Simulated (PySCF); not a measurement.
# Run report: CH12N2Si3, geometry relaxation (part 1 of 2)

- system: CH12N2Si3, SMILES C[SiH](N[SiH3])N[SiH3]
- method: PBE0-D3(BJ)/def2-SVP geometry optimisation, gas phase (PySCF 2.14.0)

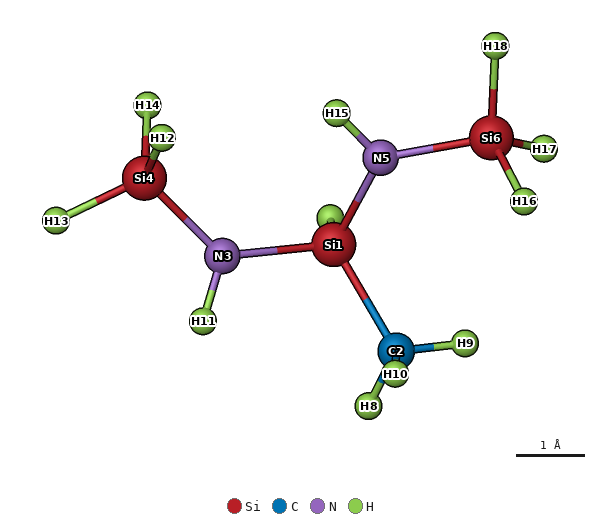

Fig. 1: The starting structure (ball-and-stick view, seen at a tilt; atoms are numbered from 1 in the order of the input).

### Input
```
{"job": {"xc": "PBE0", "basis": "def2-SVP", "d3": "d3bj", "grid": 2, "kind": "geom", "shake": 0.01}, "charge": 0, "multiplicity": 1}
Si    -0.170354    -0.143609     0.764686
C      1.387938    -0.796184     1.538977
N     -0.119705     1.609039     0.661386
Si    -0.996360     2.700595    -0.298890
N     -0.368843    -0.730763    -0.862441
Si     0.050771    -2.261334    -1.510988
H     -1.362370    -0.496766     1.557501
H      1.519350    -0.452785     2.562897
H      1.371022    -1.870337     1.566127
H      2.274873    -0.484648     1.002257
H      0.605915     2.029651     1.246879
H     -0.564586     2.707494    -1.685330
H     -0.873780     4.034151     0.287021
H     -2.443667     2.269608    -0.247864
H     -0.804232    -0.088376    -1.488062
H      1.506742    -2.367042    -1.682566
H     -0.395255    -3.301764    -0.590523
H     -0.636232    -2.351287    -2.795152
```

The first line tells a small driver script what to run in PySCF; the rest is the geometry in Å.

Launched with:
```bash
OMP_NUM_THREADS=1 python <driver script> task.json out
```

### Log
```
step   0  E = -1022.47041380  max force = 0.022976
step   1  E = -1022.47767709  max force = 0.006229
step   2  E = -1022.47817539  max force = 0.001824
step   3  E = -1022.47830328  max force = 0.001353
step   4  E = -1022.47848814  max force = 0.002174
step   5  E = -1022.47929315  max force = 0.008344
step   6  E = -1022.47963095  max force = 0.012115
step   7  E = -1022.48092905  max force = 0.008229
step   8  E = -1022.48218753  max force = 0.003083
step   9  E = -1022.48235745  max force = 0.002921
step  10  E = -1022.48246921  max force = 0.001646
step  11  E = -1022.48255841  max force = 0.001517
step  12  E = -1022.48263213  max force = 0.001179
step  13  E = -1022.48269770  max force = 0.000751
step  14  E = -1022.48274463  max force = 0.000762
step  15  E = -1022.48278034  max force = 0.000670
step  16  E = -1022.48280774  max force = 0.000676
step  17  E = -1022.48283836  max force = 0.000579
step  18  E = -1022.48288033  max force = 0.000893
step  19  E = -1022.48293339  max force = 0.001038
step  20  E = -1022.48299409  max force = 0.000806
step  21  E = -1022.48303877  max force = 0.000516
step  22  E = -1022.48305642  max force = 0.000529
step  23  E = -1022.48306348  max force = 0.000343
optimisation converged
```

### Trajectory as extended XYZ (Å, eV, eV/Å), 24 frames, from step=0 to step=23
```
18
Properties=species:S:1:pos:R:3:forces:R:3 step=0 energy=-27822.83712
Si   -0.1704   -0.1436    0.7647   -0.1408   0.7622  -0.4364
C     1.3879   -0.7962    1.5390   -0.2878   0.5500   0.0426
N    -0.1197    1.6090    0.6614    1.1770  -0.6856   1.0176
Si   -0.9964    2.7006   -0.2989   -1.1815  -0.2265   0.3312
N    -0.3688   -0.7308   -0.8624    0.2889  -0.0008   0.8931
Si    0.0508   -2.2613   -1.5110    0.0672   0.4235   0.0658
H    -1.3624   -0.4968    1.5575   -0.2390  -0.2750   0.3427
H     1.5193   -0.4528    2.5629   -0.1316   0.1425   0.4915
H     1.3710   -1.8703    1.5661    0.0084  -0.9991   0.0255
H     2.2749   -0.4847    1.0023    0.4513   0.1624  -0.5104
H     0.6059    2.0297    1.2469   -0.1833  -0.1143  -0.1988
H    -0.5646    2.7075   -1.6853    0.1912   0.1245  -0.9194
H    -0.8738    4.0342    0.2870    0.0769   0.6275   0.1249
H    -2.4437    2.2696   -0.2479    0.1372   0.1541  -0.2108
H    -0.8042   -0.0884   -1.4881   -0.3923   0.5426  -0.6135
H     1.5067   -2.3670   -1.6826    0.5173  -0.2637  -0.1636
H    -0.3953   -3.3018   -0.5905   -0.1404  -0.6740   0.3569
H    -0.6362   -2.3513   -2.7952   -0.2187  -0.2503  -0.6389
18
Properties=species:S:1:pos:R:3:forces:R:3 step=1 energy=-27823.03477
Si   -0.2166   -0.0860    0.7395    0.0780  -0.2628   0.1630
C     1.2654   -0.8512    1.5738    0.1902   0.0145   0.0229
N    -0.0341    1.6475    0.6749   -0.1826  -0.1787   0.0423
Si   -0.9903    2.7679   -0.2342    0.0992   0.3203  -0.2028
N    -0.3348   -0.7180   -0.8834   -0.1043   0.1945  -0.0747
Si    0.1148   -2.2691   -1.5198    0.0558  -0.1766  -0.0537
H    -1.4306   -0.4637    1.5382   -0.0366   0.1268  -0.1088
H     1.3640   -0.5184    2.6187   -0.0368   0.0206   0.0133
H     1.1989   -1.9512    1.5915   -0.0555   0.0132  -0.0232
H     2.1895   -0.5817    1.0385    0.0200  -0.0067  -0.0038
H     0.7374    2.0399    1.2020    0.0955  -0.0080   0.0063
H    -0.5846    2.8629   -1.6769    0.0136  -0.0210   0.0037
H    -0.8414    4.1371    0.3485   -0.0383  -0.0394   0.0328
H    -2.4227    2.3569   -0.2446   -0.0812  -0.0804   0.0857
H    -0.7689   -0.0960   -1.5628    0.0308  -0.0701   0.0107
H     1.5904   -2.4435   -1.7356   -0.0373   0.0651   0.0319
H    -0.3078   -3.3774   -0.6042   -0.0029   0.0468   0.0139
H    -0.5552   -2.4546   -2.8448   -0.0075   0.0419   0.0404
18
Properties=species:S:1:pos:R:3:forces:R:3 step=2 energy=-27823.04833
Si   -0.2264   -0.1032    0.7108   -0.0302  -0.0060  -0.0060
C     1.2654   -0.8568    1.5464    0.0669   0.0213  -0.0079
N    -0.0552    1.6311    0.6498    0.0035   0.0379   0.0938
Si   -0.9870    2.8092   -0.2195   -0.0506  -0.0034  -0.0745
N    -0.3482   -0.7239   -0.9160   -0.0097   0.0136   0.0281
Si    0.1305   -2.2900   -1.4929    0.0140  -0.0495  -0.0839
H    -1.4532   -0.4605    1.4928   -0.0238   0.0245  -0.0292
H     1.3549   -0.5208    2.5915   -0.0278   0.0045  -0.0044
H     1.1949   -1.9563    1.5631   -0.0154  -0.0002   0.0024
H     2.1913   -0.5865    1.0133   -0.0160  -0.0055   0.0008
H     0.7296    2.0023    1.1761    0.0664  -0.0079  -0.0300
H    -0.5970    2.9373   -1.6639    0.0113   0.0012   0.0206
H    -0.8140    4.1506    0.4150   -0.0071  -0.0162   0.0197
H    -2.4287    2.4083   -0.2062    0.0060   0.0044   0.0155
H    -0.7828   -0.1195   -1.6087    0.0167  -0.0309   0.0340
H     1.6105   -2.4312   -1.6816    0.0008   0.0076   0.0075
H    -0.2848   -3.3643   -0.5364   -0.0005   0.0106   0.0101
H    -0.5264   -2.5243   -2.8144   -0.0045  -0.0061   0.0034
18
Properties=species:S:1:pos:R:3:forces:R:3 step=3 energy=-27823.05181
Si   -0.2233   -0.1000    0.7109    0.0037   0.0030  -0.0176
C     1.2636   -0.8526    1.5569   -0.0008  -0.0009   0.0016
N    -0.0427    1.6338    0.6487    0.0080   0.0453   0.0652
Si   -0.9881    2.8042   -0.2192   -0.0315  -0.0287   0.0161
N    -0.3426   -0.7295   -0.9134    0.0144  -0.0280   0.0230
Si    0.1305   -2.2933   -1.5060    0.0116   0.0103   0.0029
H    -1.4607   -0.4386    1.4831   -0.0177   0.0029  -0.0131
H     1.3437   -0.5084    2.6001   -0.0079   0.0003  -0.0035
H     1.1846   -1.9513    1.5808    0.0022  -0.0025   0.0060
H     2.1933   -0.5905    1.0273   -0.0139  -0.0010  -0.0008
H     0.7530    2.0030    1.1618    0.0228  -0.0205  -0.0696
H    -0.6109    2.9295   -1.6663    0.0051   0.0052   0.0079
H    -0.8175    4.1449    0.4159   -0.0066   0.0073   0.0031
H    -2.4273    2.3932   -0.1827    0.0188   0.0069  -0.0075
H    -0.7757   -0.1244   -1.6047   -0.0142   0.0165  -0.0079
H     1.6097   -2.4302   -1.7002    0.0067  -0.0073  -0.0067
H    -0.2809   -3.3688   -0.5497    0.0029  -0.0058   0.0013
H    -0.5351   -2.5194   -2.8242   -0.0034  -0.0033  -0.0002
18
Properties=species:S:1:pos:R:3:forces:R:3 step=4 energy=-27823.05684
Si   -0.2234   -0.0941    0.6989    0.0140   0.0412  -0.0169
C     1.2492   -0.8534    1.5632   -0.0842  -0.0311   0.0198
N    -0.0220    1.6387    0.6372   -0.0284   0.0117   0.0236
Si   -0.9925    2.8095   -0.2049    0.0122  -0.0385   0.1118
N    -0.3370   -0.7382   -0.9203    0.0440  -0.0725  -0.0036
Si    0.1434   -2.3020   -1.5134    0.0027   0.0745   0.0689
H    -1.4782   -0.4028    1.4549   -0.0067  -0.0089   0.0004
H     1.3157   -0.4974    2.6032    0.0209  -0.0013  -0.0009
H     1.1549   -1.9507    1.5983    0.0220   0.0004   0.0060
H     2.1856   -0.6064    1.0399    0.0072   0.0041  -0.0022
H     0.8032    1.9962    1.1109    0.0107  -0.0151  -0.0910
H    -0.6528    2.9383   -1.6596   -0.0007   0.0134  -0.0139
H    -0.8114    4.1469    0.4340   -0.0036   0.0223  -0.0156
H    -2.4271    2.3922   -0.1220    0.0095  -0.0019  -0.0282
H    -0.7708   -0.1376   -1.6143   -0.0296   0.0359  -0.0272
H     1.6224   -2.4258   -1.7175    0.0046  -0.0161  -0.0172
H    -0.2517   -3.3734   -0.5459    0.0055  -0.0132  -0.0072
H    -0.5339   -2.5383   -2.8234   -0.0002  -0.0048  -0.0065
18
Properties=species:S:1:pos:R:3:forces:R:3 step=5 energy=-27823.07874
Si   -0.2340   -0.0640    0.6144    0.0982   0.1521  -0.0318
C     1.1493   -0.8553    1.5893   -0.4290  -0.1305   0.0727
N     0.0797    1.6570    0.5424   -0.1938  -0.1388  -0.1086
Si   -1.0090    2.8615   -0.0936    0.1997  -0.0875   0.3900
N    -0.3103   -0.8013   -0.9680    0.1677  -0.2194  -0.0898
Si    0.2298   -2.3625   -1.5398   -0.0301   0.3016   0.3111
H    -1.5667   -0.2066    1.2773    0.0267  -0.0297   0.0593
H     1.1548   -0.4253    2.6022    0.1387  -0.0039   0.0149
H     0.9737   -1.9383    1.6905    0.0998  -0.0053   0.0004
H     2.1211   -0.6966    1.1041    0.0961   0.0175   0.0018
H     1.0364    1.9343    0.7471   -0.0390   0.0325  -0.1371
H    -0.9085    3.0419   -1.5740   -0.0331   0.0509  -0.0822
H    -0.7343    4.1690    0.5737    0.0044   0.0716  -0.0801
H    -2.3953    2.4213    0.2456   -0.0334  -0.0163  -0.1013
H    -0.7548   -0.2378   -1.6836   -0.0967   0.1013  -0.0961
H     1.7027   -2.4056   -1.8102   -0.0011  -0.0468  -0.0565
H    -0.0555   -3.4016   -0.5016    0.0128  -0.0414  -0.0370
H    -0.5058   -2.6884   -2.7966    0.0123  -0.0080  -0.0297
18
Properties=species:S:1:pos:R:3:forces:R:3 step=6 energy=-27823.08793
Si   -0.2550   -0.0406    0.5153    0.1788   0.1552  -0.0190
C     1.0380   -0.8474    1.5960   -0.6230  -0.1694   0.0788
N     0.1473    1.6636    0.4186   -0.2562  -0.2479  -0.2653
Si   -1.0020    2.9255    0.0437    0.3494  -0.1448   0.4288
N    -0.2959   -0.8785   -1.0184    0.2312  -0.2172  -0.1133
Si    0.3222   -2.4318   -1.5442   -0.0471   0.4054   0.4140
H    -1.6350   -0.0309    1.0867    0.0385  -0.0736   0.1212
H     1.0078   -0.3409    2.5717    0.2046  -0.0085   0.0354
H     0.7938   -1.9090    1.7614    0.1341  -0.0161   0.0022
H     2.0366   -0.7726    1.1498    0.1421   0.0280   0.0127
H     1.1416    1.8634    0.3292   -0.0860   0.1045  -0.0627
H    -1.1375    3.2043   -1.4164   -0.0608   0.0740  -0.1019
H    -0.5995    4.1811    0.7461    0.0012   0.0974  -0.1037
H    -2.3090    2.4705    0.5978   -0.0877   0.0139  -0.1223
H    -0.7643   -0.3664   -1.7563   -0.1407   0.1074  -0.1417
H     1.7772   -2.3901   -1.9003   -0.0096  -0.0555  -0.0712
H     0.1692   -3.4183   -0.4304    0.0146  -0.0489  -0.0513
H    -0.4622   -2.8805   -2.7313    0.0166  -0.0039  -0.0408
18
Properties=species:S:1:pos:R:3:forces:R:3 step=7 energy=-27823.12326
Si   -0.2758   -0.0578    0.5205    0.0557   0.1510   0.0082
C     1.0316   -0.8612    1.5873   -0.4232  -0.1014   0.0645
N     0.1017    1.6485    0.3995   -0.1211  -0.1854  -0.1799
Si   -0.9989    2.9555    0.0420    0.2537  -0.1365   0.2877
N    -0.3155   -0.8938   -1.0129    0.1647  -0.1382  -0.1058
Si    0.3405   -2.4304   -1.5269   -0.0377   0.2722   0.2737
H    -1.6429   -0.0751    1.1239    0.0270  -0.0432   0.0717
H     1.0268   -0.3604    2.5666    0.1425  -0.0062   0.0260
H     0.8099   -1.9276    1.7529    0.0794   0.0053  -0.0109
H     2.0256   -0.7750    1.1286    0.1035   0.0179   0.0083
H     1.0967    1.8457    0.3080   -0.0594   0.0842  -0.0548
H    -1.1252    3.2559   -1.4175   -0.0398   0.0447  -0.0654
H    -0.5382    4.1953    0.7377    0.0046   0.0616  -0.0656
H    -2.3335    2.5678    0.5800   -0.0698  -0.0208  -0.0697
H    -0.8057   -0.3952   -1.7483   -0.0928   0.0557  -0.0817
H     1.7900   -2.3609   -1.9024   -0.0092  -0.0319  -0.0441
H     0.2234   -3.4203   -0.4118    0.0090  -0.0290  -0.0359
H    -0.4371   -2.9093   -2.7081    0.0130   0.0000  -0.0260
18
Properties=species:S:1:pos:R:3:forces:R:3 step=8 energy=-27823.15750
Si   -0.3249   -0.0615    0.4778   -0.0032   0.0124   0.1163
C     0.9410   -0.8922    1.5746   -0.0361  -0.0067   0.0273
N     0.0839    1.6232    0.2875    0.0269  -0.0293  -0.1585
Si   -0.9715    2.9958    0.1155    0.0703   0.0590   0.0318
N    -0.3529   -0.9338   -1.0327   -0.0144   0.0588  -0.0391
Si    0.4254   -2.4203   -1.4873   -0.0014  -0.0299  -0.0381
H    -1.6855   -0.0298    1.0962    0.0135  -0.0212   0.0021
H     0.9884   -0.3700    2.5420    0.0108   0.0004   0.0057
H     0.7041   -1.9499    1.7664   -0.0106   0.0132  -0.0050
H     1.9426   -0.8490    1.1163    0.0068  -0.0011   0.0041
H     1.0497    1.7893    0.0051   -0.0555   0.0184   0.0269
H    -1.2448    3.3732   -1.3113   -0.0084  -0.0166  -0.0002
H    -0.3594    4.1958    0.7664   -0.0111   0.0040   0.0023
H    -2.2738    2.6795    0.7695   -0.0030  -0.0364   0.0012
H    -0.8978   -0.4945   -1.7721    0.0162  -0.0417   0.0302
H     1.8417   -2.2527   -1.9514    0.0000   0.0126   0.0085
H     0.4527   -3.3674   -0.3317   -0.0071   0.0041  -0.0114
H    -0.3455   -3.0341   -2.6116    0.0063  -0.0001  -0.0043
18
Properties=species:S:1:pos:R:3:forces:R:3 step=9 energy=-27823.16213
Si   -0.3359   -0.0659    0.4769    0.0154  -0.0179   0.0903
C     0.9143   -0.8857    1.5995    0.0433   0.0147  -0.0048
N     0.0794    1.6110    0.2390    0.0134   0.0066  -0.1502
Si   -0.9505    3.0081    0.1348   -0.0217   0.0319   0.0106
N    -0.3612   -0.9623   -1.0207   -0.0483   0.0654  -0.0075
Si    0.4446   -2.4239   -1.5044    0.0259  -0.0381  -0.0310
H    -1.6954   -0.0136    1.0946   -0.0004  -0.0177  -0.0043
H     0.9699   -0.3417    2.5546   -0.0165   0.0000   0.0004
H     0.6674   -1.9361    1.8145   -0.0282  -0.0039  -0.0058
H     1.9196   -0.8640    1.1458   -0.0127  -0.0054   0.0032
H     1.0212    1.7615   -0.1186    0.0253  -0.0045   0.0281
H    -1.2937    3.4000   -1.2736    0.0084  -0.0152   0.0082
H    -0.2880    4.1964    0.7584   -0.0038  -0.0152   0.0103
H    -2.2232    2.7033    0.8503   -0.0011  -0.0093   0.0121
H    -0.9306   -0.5411   -1.7517    0.0044  -0.0137   0.0115
H     1.8397   -2.2121   -2.0132    0.0010   0.0114   0.0134
H     0.5356   -3.3762   -0.3576   -0.0045   0.0029   0.0125
H    -0.3399   -3.0562   -2.6094    0.0001   0.0079   0.0029
18
Properties=species:S:1:pos:R:3:forces:R:3 step=10 energy=-27823.16517
Si   -0.3422   -0.0645    0.4707    0.0274   0.0008   0.0235
C     0.8941   -0.8877    1.6050    0.0820   0.0136  -0.0166
N     0.0838    1.6036    0.1927   -0.0131   0.0289  -0.0846
Si   -0.9372    3.0093    0.1465   -0.0554   0.0136   0.0094
N    -0.3746   -0.9701   -1.0208   -0.0398  -0.0055   0.0259
Si    0.4602   -2.4162   -1.5019    0.0231  -0.0252  -0.0379
H    -1.6982    0.0010    1.0935   -0.0069   0.0032  -0.0062
H     0.9584   -0.3340    2.5541   -0.0282   0.0007  -0.0036
H     0.6278   -1.9313    1.8303   -0.0254  -0.0020   0.0005
H     1.9012   -0.8884    1.1546   -0.0179  -0.0085   0.0046
H     1.0094    1.7451   -0.2077    0.0278  -0.0266   0.0259
H    -1.3364    3.4139   -1.2433    0.0131  -0.0044   0.0078
H    -0.2461    4.1890    0.7545   -0.0009  -0.0091   0.0132
H    -2.1813    2.6978    0.9095    0.0106   0.0121   0.0075
H    -0.9573   -0.5637   -1.7492    0.0019   0.0041   0.0065
H     1.8461   -2.1711   -2.0206    0.0053   0.0005   0.0120
H     0.5811   -3.3586   -0.3497   -0.0032  -0.0010   0.0085
H    -0.3155   -3.0724   -2.5990   -0.0004   0.0048   0.0035
18
Properties=species:S:1:pos:R:3:forces:R:3 step=11 energy=-27823.16760
Si   -0.3559   -0.0657    0.4475    0.0170   0.0359  -0.0210
C     0.8676   -0.8773    1.6027    0.0422   0.0039  -0.0129
N     0.0729    1.5950    0.1258   -0.0274   0.0144  -0.0780
Si   -0.9169    3.0239    0.1771   -0.0223  -0.0377   0.0295
N    -0.3912   -1.0006   -1.0255   -0.0124  -0.0411   0.0308
Si    0.4860   -2.4261   -1.4980    0.0068   0.0166  -0.0008
H    -1.7120    0.0211    1.0668   -0.0109  -0.0050   0.0084
H     0.9301   -0.3019    2.5387   -0.0110  -0.0017   0.0025
H     0.5792   -1.9105    1.8489   -0.0079   0.0017   0.0063
H     1.8773   -0.9046    1.1604   -0.0064  -0.0039   0.0048
H     0.9705    1.7176   -0.3394    0.0254  -0.0130   0.0313
H    -1.3853    3.4718   -1.1763    0.0089   0.0038  -0.0003
H    -0.1678    4.1714    0.7775    0.0005   0.0038   0.0071
H    -2.1177    2.7146    1.0071    0.0021   0.0180   0.0009
H    -0.9920   -0.6200   -1.7525   -0.0062   0.0131  -0.0098
H     1.8571   -2.1393   -2.0348    0.0038  -0.0080   0.0052
H     0.6516   -3.3439   -0.3314   -0.0018  -0.0046  -0.0031
H    -0.2803   -3.1239   -2.5753   -0.0003   0.0037  -0.0009
18
Properties=species:S:1:pos:R:3:forces:R:3 step=12 energy=-27823.16960
Si   -0.3572   -0.0637    0.4370    0.0096   0.0295  -0.0374
C     0.8656   -0.8664    1.5995   -0.0010  -0.0025  -0.0098
N     0.0674    1.5928    0.0899   -0.0464  -0.0093  -0.0147
Si   -0.9137    3.0254    0.1839    0.0061  -0.0272   0.0255
N    -0.3983   -1.0119   -1.0272    0.0048  -0.0606   0.0217
Si    0.4902   -2.4330   -1.4941   -0.0062   0.0333   0.0190
H    -1.7106    0.0232    1.0638    0.0010   0.0102  -0.0017
H     0.9250   -0.2823    2.5304    0.0028  -0.0004   0.0001
H     0.5642   -1.8938    1.8554    0.0091  -0.0013   0.0065
H     1.8762   -0.9072    1.1620    0.0054  -0.0017   0.0020
H     0.9664    1.7121   -0.3730    0.0106   0.0044   0.0141
H    -1.3998    3.4973   -1.1543    0.0025   0.0112  -0.0028
H    -0.1500    4.1582    0.7942    0.0000   0.0073   0.0007
H    -2.1016    2.7100    1.0302    0.0021   0.0094  -0.0071
H    -1.0002   -0.6365   -1.7561   -0.0029   0.0110  -0.0064
H     1.8665   -2.1397   -2.0136    0.0028  -0.0080   0.0011
H     0.6466   -3.3532   -0.3279   -0.0010  -0.0064  -0.0051
H    -0.2632   -3.1296   -2.5809    0.0004   0.0010  -0.0057
```

Timing: the PBE0-D3(BJ)/def2-SVP geometry optimisation behind this (18 atoms in its input) took 3.5 min on one thread of AMD EPYC 9R45, with a peak memory of 0.81 GiB. The host was shared with other jobs.
